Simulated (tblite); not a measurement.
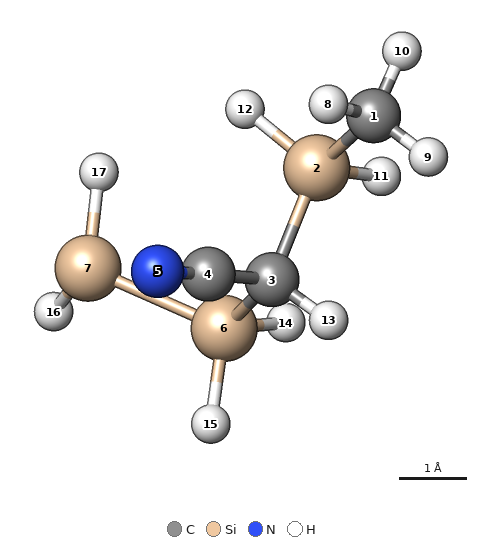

The input geometry (ball-and-stick view, seen at a tilt; atoms are numbered from 1 in the order of the input). Bond lengths as drawn: C–C 1.48 Å, C–H 1.09 to 1.10 Å, C–N 1.14 Å, C–Si 1.84 to 1.87 Å, H–Si 1.48 to 1.49 Å and Si–Si 2.32 Å.

**C3H10NSi3: geometry relaxation**

C3H10NSi3, multiplicity 2, computed with GFN2-xTB geometry optimisation, gas phase (tblite 0.8.0).

It belongs to a series of runs on one base structure; here: H removed from Si.

Input file
```
{"job": {"kind": "relax", "xc": "GFN2-xTB", "basis": "xTB"}, "charge": 0, "multiplicity": 2}
C     -2.604000     0.813600    -0.457300
Si    -1.082000     0.550700     0.537300
C     -0.054300    -0.877100    -0.107400
C      0.363100    -0.644800    -1.504100
N      0.714400    -0.477800    -2.579400
Si     1.368000    -1.123200     1.038200
Si     3.032000     0.469300     0.766000
H     -2.363300     1.079300    -1.487300
H     -3.230600    -0.086200    -0.470500
H     -3.216200     1.631000    -0.036400
H     -1.491700     0.270600     1.945900
H     -0.285000     1.795300     0.554800
H     -0.692600    -1.772900    -0.068800
H      0.933400    -1.180000     2.457800
H      1.969900    -2.445000     0.759400
H      4.149500     0.194300     1.720000
H      2.482200     1.814900     1.081600
```

The first line tells a small driver script what to run in tblite; the rest is the geometry in Å.

Hardware: 1 CPU thread, shared host.

Run as:
```bash
OMP_NUM_THREADS=1 python <driver script> task.json out
```

The program's output
```
step      E/eV     max force
  0    -530.86202    2.395
  1    -531.00266    3.164
  2    -530.99788    3.917
  3    -531.08500    0.543
  4    -531.09982    0.392
  5    -531.13930    0.395
  6    -531.15133    0.331
  7    -531.17411    0.291
  8    -531.18208    0.286
  9    -531.19007    0.223
 10    -531.19565    0.194
 11    -531.20118    0.201
 12    -531.20657    0.225
 13    -531.21245    0.218
 14    -531.21866    0.202
 15    -531.22440    0.157
 16    -531.22800    0.119
 17    -531.23057    0.133
 18    -531.23348    0.140
 19    -531.23669    0.140
 20    -531.23963    0.130
 21    -531.24187    0.108
 22    -531.24347    0.078
 23    -531.24475    0.086
 24    -531.24594    0.077
 25    -531.24699    0.067
 26    -531.24796    0.080
 27    -531.24888    0.073
 28    -531.24971    0.065
 29    -531.25042    0.076
 30    -531.25108    0.072
 31    -531.25175    0.064
 32    -531.25244    0.063
 33    -531.25305    0.059
 34    -531.25354    0.068
 35    -531.25399    0.056
 36    -531.25449    0.055
 37    -531.25496    0.052
 38    -531.25529    0.040
 39    -531.25549    0.034
 40    -531.25566    0.038
 41    -531.25586    0.043
 42    -531.25607    0.038
 43    -531.25625    0.033
 44    -531.25642    0.031
 45    -531.25662    0.031
 46    -531.25684    0.037
 47    -531.25700    0.028
 48    -531.25710    0.030
 49    -531.25718    0.028
 50    -531.25729    0.030
 51    -531.25742    0.034
 52    -531.25752    0.025
 53    -531.25757    0.017
 54    -531.25761    0.016
 55    -531.25767    0.026
 56    -531.25777    0.035
 57    -531.25788    0.031
 58    -531.25796    0.022
 59    -531.25801    0.021
 60    -531.25807    0.020
 61    -531.25816    0.029
 62    -531.25826    0.027
 63    -531.25832    0.017
 64    -531.25836    0.016
 65    -531.25839    0.018
 66    -531.25844    0.022
 67    -531.25848    0.017
 68    -531.25850    0.011
 69    -531.25851    0.010
 70    -531.25853    0.012
 71    -531.25857    0.019
 72    -531.25862    0.021
 73    -531.25866    0.017
 74    -531.25869    0.010
 75    -531.25871    0.013
 76    -531.25874    0.020
 77    -531.25881    0.026
 78    -531.25889    0.026
 79    -531.25895    0.016
 80    -531.25898    0.011
 81    -531.25900    0.009
```

Trajectory as extended XYZ (Å, eV, eV/Å), 6 of the 82 frames kept, from step=0 to step=81
```
17
Properties=species:S:1:pos:R:3:forces:R:3 step=0 energy=-530.86202
C    -2.6040    0.8136   -0.4573   -1.3740   0.3190  -0.5660
Si   -1.0820    0.5507    0.5373    0.3300   0.8350   1.2490
C    -0.0543   -0.8771   -0.1074   -0.5790  -0.0880  -2.2000
C     0.3631   -0.6448   -1.5041   -0.5080  -0.4990   1.9150
N     0.7144   -0.4778   -2.5794    0.0100   0.0810  -0.1100
Si    1.3680   -1.1232    1.0382    2.2040  -0.1610   0.9230
Si    3.0320    0.4693    0.7660   -0.4040  -0.2090   0.5130
H    -2.3633    1.0793   -1.4873   -0.1350  -0.0680   0.0930
H    -3.2306   -0.0862   -0.4705    0.0950   0.2810  -0.1070
H    -3.2162    1.6310   -0.0364    0.2940  -0.4220  -0.2590
H    -1.4917    0.2706    1.9459    0.1750  -0.0340  -0.3470
H    -0.2850    1.7953    0.5548   -0.0090  -0.1800  -0.0310
H    -0.6926   -1.7729   -0.0688    0.1800   0.1240  -0.2850
H     0.9334   -1.1800    2.4578   -0.2050  -0.0920  -0.3540
H     1.9699   -2.4450    0.7594   -0.1700   0.0290   0.0100
H     4.1495    0.1943    1.7200   -0.2340   0.2260  -0.3450
H     2.4822    1.8149    1.0816    0.3300  -0.1420  -0.0980
17
Properties=species:S:1:pos:R:3:forces:R:3 step=16 energy=-531.22800
C    -2.6745    0.8390   -0.4984    0.0640  -0.0380   0.0340
Si   -1.1217    0.6004    0.5609    0.0250   0.0740   0.0470
C    -0.0477   -0.8593   -0.0600   -0.0830   0.0400   0.0200
C     0.3534   -0.6488   -1.4017    0.0820   0.0180   0.0850
N     0.7189   -0.4473   -2.4713   -0.0240  -0.0090   0.0190
Si    1.4730   -1.1955    1.0852   -0.0660   0.0020  -0.0040
Si    3.0097    0.4622    0.8664    0.0270  -0.0380  -0.0350
H    -2.4104    1.0810   -1.5246   -0.0100  -0.0350   0.0070
H    -3.2755   -0.0666   -0.5097   -0.0390   0.0150  -0.0500
H    -3.2968    1.6447   -0.1180    0.0430  -0.0290   0.0080
H    -1.4653    0.2744    1.9532   -0.0540   0.0120  -0.0410
H    -0.2782    1.7985    0.5471   -0.0020   0.0690  -0.0190
H    -0.6727   -1.7546   -0.0300    0.0050  -0.0770  -0.0460
H     0.8061   -1.3957    2.3872   -0.0050  -0.0660   0.0530
H     1.9794   -2.5325    0.7251    0.0410   0.0750  -0.0430
H     4.2567    0.3429    1.6237    0.0660  -0.0570   0.0040
H     2.6385    1.8692    1.0146   -0.0670   0.0460  -0.0410
17
Properties=species:S:1:pos:R:3:forces:R:3 step=32 energy=-531.25244
C    -2.6723    0.8297   -0.5142    0.0100  -0.0070   0.0120
Si   -1.1410    0.6272    0.5794    0.0430  -0.0020   0.0080
C    -0.0598   -0.8411   -0.0070    0.0050  -0.0130   0.0020
C     0.3832   -0.6225   -1.3346   -0.0370   0.0330   0.0180
N     0.7555   -0.4229   -2.4018    0.0310   0.0040   0.0080
Si    1.4633   -1.2098    1.1261   -0.0060  -0.0180  -0.0170
Si    3.0003    0.4417    0.8706   -0.0200  -0.0450  -0.0370
H    -2.3995    1.0566   -1.5409    0.0250  -0.0210  -0.0070
H    -3.2790   -0.0714   -0.5242   -0.0220  -0.0100  -0.0130
H    -3.2938    1.6425   -0.1513   -0.0240   0.0060  -0.0050
H    -1.5329    0.3312    1.9654    0.0030   0.0110  -0.0270
H    -0.3155    1.8391    0.5349    0.0020   0.0150   0.0200
H    -0.6783   -1.7427   -0.0159   -0.0170  -0.0110   0.0150
H     0.8010   -1.5384    2.4105    0.0440  -0.0140  -0.0240
H     2.0411   -2.4841    0.6513   -0.0470   0.0330   0.0260
H     4.2851    0.3208    1.5629    0.0190   0.0030   0.0150
H     2.6356    1.8562    0.9386   -0.0120   0.0380   0.0070
17
Properties=species:S:1:pos:R:3:forces:R:3 step=49 energy=-531.25718
C    -2.6613    0.8186   -0.5242   -0.0060  -0.0040  -0.0030
Si   -1.1462    0.6418    0.5984   -0.0090   0.0130   0.0020
C    -0.0753   -0.8339    0.0173    0.0010   0.0080   0.0010
C     0.3819   -0.6010   -1.3026   -0.0050   0.0080   0.0010
N     0.7915   -0.3876   -2.3534   -0.0040   0.0060  -0.0140
Si    1.4642   -1.2198    1.1201   -0.0010  -0.0130  -0.0120
Si    2.9952    0.4335    0.8373   -0.0100  -0.0140   0.0050
H    -2.3685    1.0185   -1.5514    0.0280  -0.0050   0.0000
H    -3.2669   -0.0838   -0.5277   -0.0070  -0.0110   0.0080
H    -3.2951    1.6374   -0.1973   -0.0020   0.0060   0.0040
H    -1.5514    0.3569    1.9816   -0.0020  -0.0010  -0.0100
H    -0.3258    1.8574    0.5592    0.0030   0.0020   0.0070
H    -0.7040   -1.7282    0.0014    0.0120  -0.0070   0.0050
H     0.8463   -1.5730    2.4167   -0.0050   0.0070   0.0050
H     2.0089   -2.4937    0.6140    0.0020   0.0030   0.0060
H     4.2768    0.3212    1.5397    0.0160  -0.0030   0.0000
H     2.6227    1.8477    0.9207   -0.0110   0.0050  -0.0060
17
Properties=species:S:1:pos:R:3:forces:R:3 step=65 energy=-531.25839
C    -2.6491    0.8100   -0.5295   -0.0020  -0.0020  -0.0020
Si   -1.1494    0.6465    0.6149    0.0080  -0.0070  -0.0060
C    -0.0735   -0.8232    0.0236   -0.0060   0.0000  -0.0040
C     0.3731   -0.5773   -1.2981    0.0070  -0.0020   0.0040
N     0.7697   -0.3552   -2.3523   -0.0050   0.0050   0.0060
Si    1.4652   -1.2261    1.1207   -0.0130   0.0070   0.0100
Si    2.9999    0.4218    0.8307   -0.0020  -0.0040   0.0030
H    -2.3342    0.9832   -1.5552    0.0020   0.0030   0.0000
H    -3.2588   -0.0899   -0.5221   -0.0060  -0.0020   0.0030
H    -3.2841    1.6391   -0.2319    0.0040   0.0030  -0.0040
H    -1.5666    0.3550    1.9922   -0.0010  -0.0060  -0.0010
H    -0.3323    1.8645    0.5885    0.0000   0.0020   0.0050
H    -0.7012   -1.7184    0.0015    0.0030  -0.0010   0.0030
H     0.8450   -1.5687    2.4203    0.0050   0.0060  -0.0070
H     1.9961   -2.5065    0.6192    0.0060  -0.0050  -0.0030
H     4.2891    0.3264    1.5239   -0.0130   0.0030  -0.0060
H     2.6044    1.8309    0.9035    0.0130   0.0000  -0.0020
17
Properties=species:S:1:pos:R:3:forces:R:3 step=81 energy=-531.25900
C    -2.6425    0.8084   -0.5357   -0.0040   0.0010   0.0020
Si   -1.1557    0.6364    0.6240   -0.0090   0.0000   0.0000
C    -0.0755   -0.8263    0.0265    0.0040  -0.0020   0.0020
C     0.3674   -0.5648   -1.2930    0.0060  -0.0010   0.0000
N     0.7567   -0.3219   -2.3453    0.0030  -0.0050  -0.0010
Si    1.4623   -1.2215    1.1259    0.0050  -0.0050  -0.0020
Si    2.9980    0.4219    0.8216    0.0040  -0.0030  -0.0080
H    -2.3163    0.9589   -1.5617    0.0020  -0.0010   0.0070
H    -3.2676   -0.0809   -0.5168   -0.0060   0.0050  -0.0050
H    -3.2648    1.6538   -0.2579   -0.0010   0.0000   0.0000
H    -1.5832    0.3245    1.9935   -0.0070   0.0030   0.0000
H    -0.3401    1.8560    0.6201   -0.0010  -0.0040   0.0050
H    -0.6981   -1.7246    0.0003    0.0010  -0.0010  -0.0040
H     0.8438   -1.5561    2.4276   -0.0020   0.0040   0.0020
H     1.9969   -2.5054    0.6342   -0.0020   0.0060  -0.0010
H     4.2875    0.3162    1.5109    0.0020   0.0080   0.0020
H     2.6240    1.8375    0.8757    0.0030  -0.0070   0.0020
```

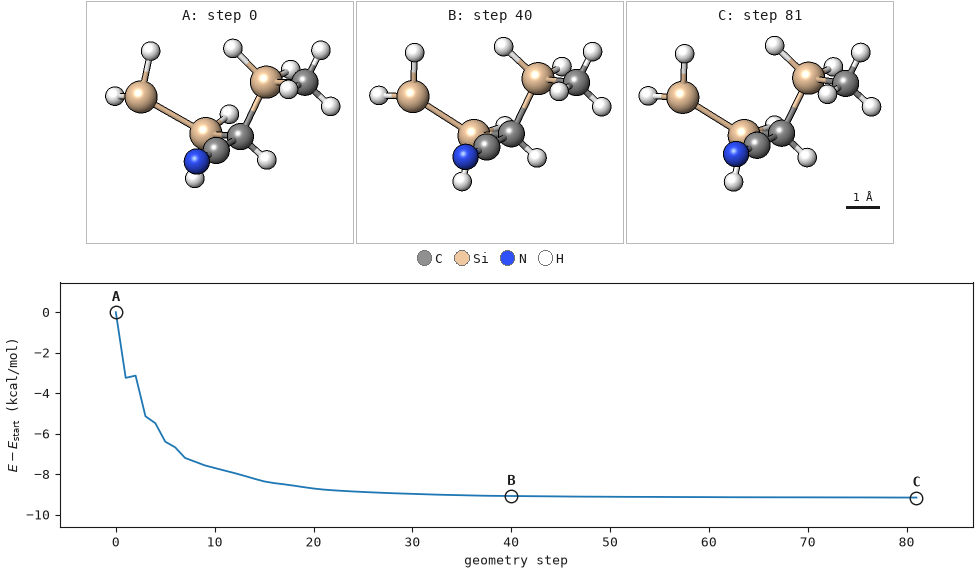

Frames of the relaxation (ball-and-stick view, seen at a tilt) above the curves, on which the letters mark them (steps are counted from 0).

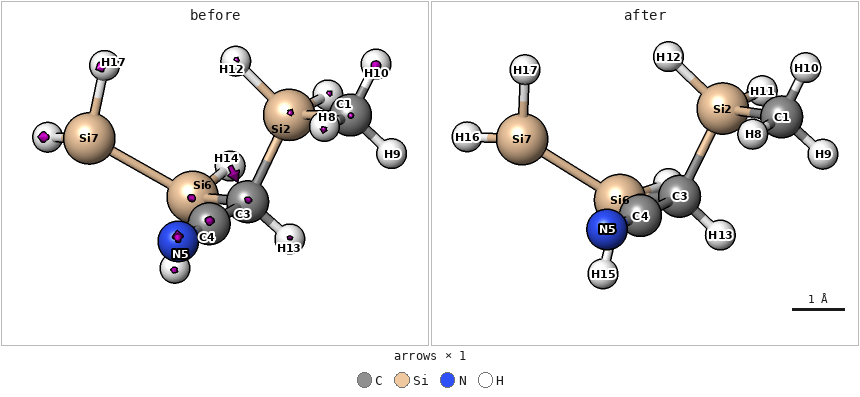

Before (left) and after (right) the relaxation, at one scale (ball-and-stick view, seen at a tilt). The pink arrows give the displacements, at true length. The energy falls by 9.15 kcal/mol in 81 geometry steps. The largest force component goes from 2.2 to 0.009 eV/Å. The atom that moves furthest after the best rigid fit is H14 (0.38 Å). By element the largest moves are H 0.38 Å, N 0.28 Å, C 0.23 Å, Si 0.16 Å. Among the contacts that change: C3–Si6 1.843 → 1.931 Å, C3–C4 1.476 → 1.416 Å, C1–Si2 1.837 → 1.893 Å, Si6–Si7 2.319 → 2.270 Å. Among the angles that change: Si7–Si6–H14 110.4° → 124.4°, Si6–Si7–H17 109.3° → 121.5°, C3–Si6–H14 111.9° → 102.4°. (Atoms are counted from 1 in the order of the input.)

Key numbers

| quantity | value |
| --- | --- |
| outcome | converged |
| total energy | −531.2590 eV |
| wall time | 0.57 s |
| peak memory | 0.17 GiB |

Hardware: one thread of Arm Neoverse V2. The machine was shared with other jobs.
